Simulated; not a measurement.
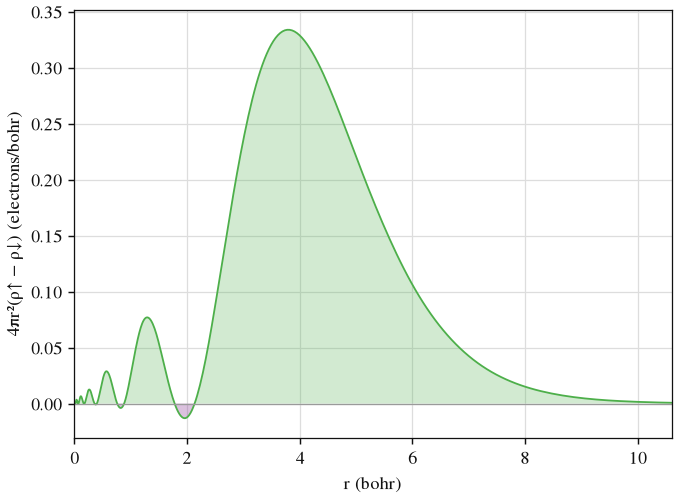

The radium ion Ra⁺; electrons: [Rn] 7s1 (high spin). Theory: scalar-relativistic Kohn-Sham, BLYP, spin-polarised, spherical densities, point nucleus (computed with the in-house radial solver).

The plot shows the radial spin density.

What does the plot show?

Answer. The curve integrates to 1 unpaired electron, held by 7s (+1). Its largest value, 0.334 electrons/bohr, lies near r = 3.8 bohr. Regions of the opposite sign hold 0.0034 electrons in all, from the polarisation of filled shells.

The run behind this took 0.38 s on one thread of Arm Neoverse V2. The host was shared with other jobs, which can slow a run.
